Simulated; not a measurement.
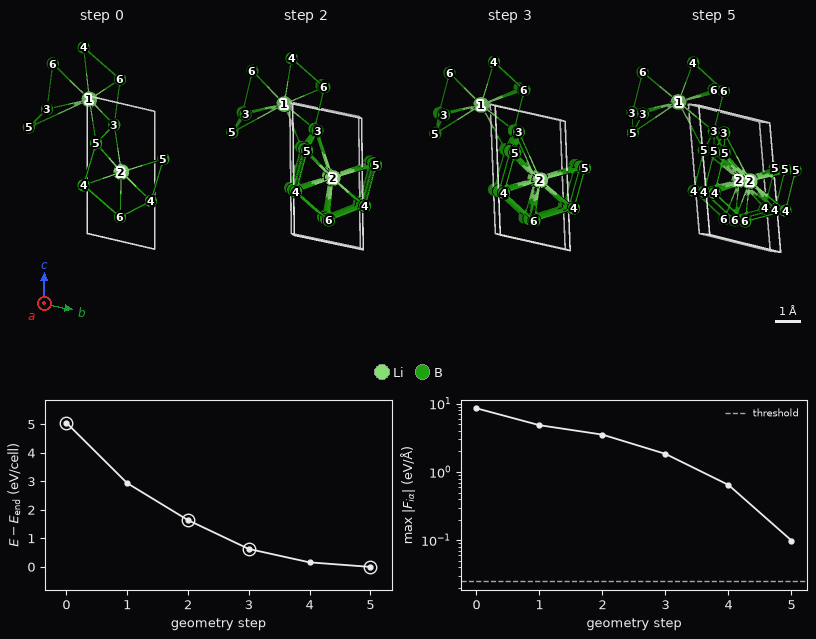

Frames of a relaxation of solid LiB$_{2}$ (a generated structure, set up in P1) (coarse preliminary run), marked on the history of the run. Style: ball-and-stick. Shown: the cell of the calculation, along the a axis.

Level of theory: DFT PBE, scalar-relativistic, plane waves, PAW.

Input file:
```yaml
crystal:
  lattice:
    - [-1.7098298271, 1.0507217742, 2.2787076932]
    - [-0.0508441599, 2.0045912692, -2.2749497287]
    - [-3.4796346304, -4.0525967179, -2.3874018698]
  atoms:
    - { symbol: Li, position: [0.1103060134, 1.0311619883, 0.9757497139] }
    - { symbol: Li, position: [0.0137425221, 0.5046558316, 0.5032781487] }
    - { symbol: B, position: [0.2960312219, 0.4007020714, 0.8337965996] }
    - { symbol: B, position: [0.45517662, 0.9453554402, 0.3431409838] }
    - { symbol: B, position: [0.565971209, 0.1307595921, 0.6697475105] }
    - { symbol: B, position: [0.5587724136, 0.4873650764, 0.1742870435] }
basis:
  ecutwfc: 420
kpoints:
  mp_grid: { grid: [8, 8, 8] }
hamiltonian:
  xc: pbe
scf:
  occupations: { method: gaussian, width: 0.2 }
  lower_state_search: "off"
output:
  forces: true
  stress: true
  eigenvalues: true
relax:
  adjacent_minimum: "off"
  f_tol: 0.025
  max_steps: 60
  cell: { stress_tol: 0.25 }
```

Launched with:
```bash
dft run input.yaml --threads 1 --pin off --max-ram 2560MiB --backend cpu --events-out ev --progress --plain --runs-dir out
```

**Describe the path.**

The run was cut off at its time limit before the relaxation converged, so the last structure is only a point on the way. The energy falls by 5.059 eV per cell of the calculation in 5 geometry steps. Largest force component: 8.6 eV/Å at the start, 0.099 eV/Å at the end. The pressure goes from 10.43 to 1.34 GPa. Li1 moves most relative to the cell: 0.89 Å roughly along [−3 −2 0]. Largest moves by element: Li 0.89 Å, B 0.49 Å. The drawn cell changes as follows: a 3.036 → 3.069 Å (+1.1 %), b 3.033 → 3.088 Å (+1.8 %), c 5.851 → 5.547 Å (−5.2 %), α 98.2° → 105.2°, β 102.2° → 105.3°, γ 109.0° → 92.7°; the volume changes by +0.1 %. Near-neighbour distances that change, for instance: Li1–B5 2.478 → 3.752 Å, Li1–B4 3.205 → 2.303 Å, Li1–B3 1.521 → 2.270 Å, Li1–B3 (another image) 3.042 → 2.387 Å. Among the angles between lasting bonds that change: Li1–B6–B4 95.2° → 67.4°, Li1–B6–Li2 105.1° → 81.5°, Li1–B6–Li1 112.4° → 135.5°. The space group stays P1 (No. 1). From step 0 to 2: Li1 moves most (0.40 Å), volume −3.5 %, energy −3.417 eV per cell of the calculation. From step 2 to 3: Li1 moves most (0.22 Å), volume +1.0 %, energy −1.011 eV per cell of the calculation. From step 3 to 5: Li1 moves most (0.26 Å), volume +2.7 %, energy −0.630 eV per cell of the calculation.

```csv
step,"E − E(0), meV/atom","largest force component, eV/Å","pressure, GPa","volume, Å³/atom"
0,0.00,8.5692,10.43,8.083
1,-353.20,4.8433,7.46,7.936
2,-569.52,3.5233,9.71,7.799
3,-738.07,1.8396,7.19,7.880
4,-816.50,0.6452,3.97,7.978
5,-843.11,0.0990,1.34,8.091
```

Run time: the PBE cell relaxation behind this (6 atoms in its input) was stopped at its time limit after 3.3 min of wall time on one thread of AMD EPYC 7R43 (Zen 3), with a peak memory of 0.55 GiB. The host was shared with other jobs. The program was a development build.
